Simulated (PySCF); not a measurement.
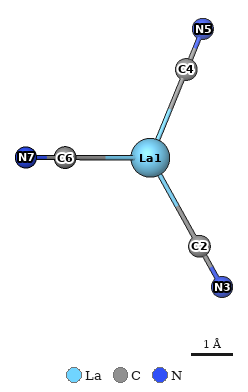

LaC3N3, before the relaxation. The picture is a ball-and-stick view, seen at a tilt.

These are results of PySCF 2.14.0, RKS r2SCAN, La lcecp-1-SVP with ECP46, C def2-SVP, N def2-SVP; non-relativistic Hamiltonian with scalar-relativistic core potentials; density fitting, not measurements.

Input
```
mol = gto.M(atom='''
La    -0.00000     0.00000     0.00000
C      2.54600     0.00000    -0.00000
N      3.71603     0.00000    -0.00000
C     -1.27300     2.20490    -0.00000
N     -1.85801     3.21817    -0.00000
C     -1.27300    -2.20490     0.00000
N     -1.85801    -3.21818     0.00000''',
    basis={'La': 'lcecp-1-SVP', 'C': 'def2-SVP', 'N': 'def2-SVP'},
    ecp={'La': 'lcecp-1-SVP'},
    charge=0, spin=0)
mf = dft.RKS(mol, xc='R2SCAN')
mf.grids.atom_grid = (50, 194)  # f atoms: at least (60, 302), unpruned
mf = mf.density_fit()  # La AutoAux, C def2-universal-JKFIT, N def2-universal-JKFIT
mf.conv_tol = 1e-08; mf.max_cycle = 55
mf.kernel(dm0)
# quasi-Newton relaxation in Cartesian coordinates to a largest gradient under 0.00045 Eh/bohr, steps kept in the point group
```

Command:
```bash
OMP_NUM_THREADS=2 python run.py
```

What does the optimiser find from here?

After 3 geometry steps the energy has fallen by 1.09 kcal/mol. Largest force component: 0.78 eV/Å at the start, 0.0042 eV/Å at the end. The largest moves after the best rigid fit, 0.057 Å, are those of C2, C4 and C6. Largest moves by element: C 0.057 Å, N 0.055 Å. La stays in place. Some distances before and after: La1–C2 2.546 → 2.489 Å.

Step by step:

```json
{"step": "0", "E − E(0), kcal/mol": "0.00", "largest force component, eV/Å": "0.7808"}
{"step": "1", "E − E(0), kcal/mol": "-0.69", "largest force component, eV/Å": "0.4545"}
{"step": "2", "E − E(0), kcal/mol": "-1.07", "largest force component, eV/Å": "0.1609"}
{"step": "3", "E − E(0), kcal/mol": "-1.09", "largest force component, eV/Å": "0.0042"}
```

The structure at the end:

```xyz
7

La    0.0000    0.0000    0.0000
C     2.4890    0.0000    0.0000
N     3.6614    0.0000    0.0000
C    -1.2445    2.1556    0.0000
N    -1.8307    3.1709    0.0000
C    -1.2445   -2.1556    0.0000
N    -1.8307   -3.1709    0.0000
```

The end point in the same view:

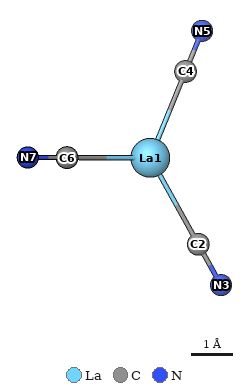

Run time: the PySCF run behind this (7 atoms in its input) took 24 s (wall time) on 2 threads of Arm Neoverse V1. The host was shared, so the time is rough.
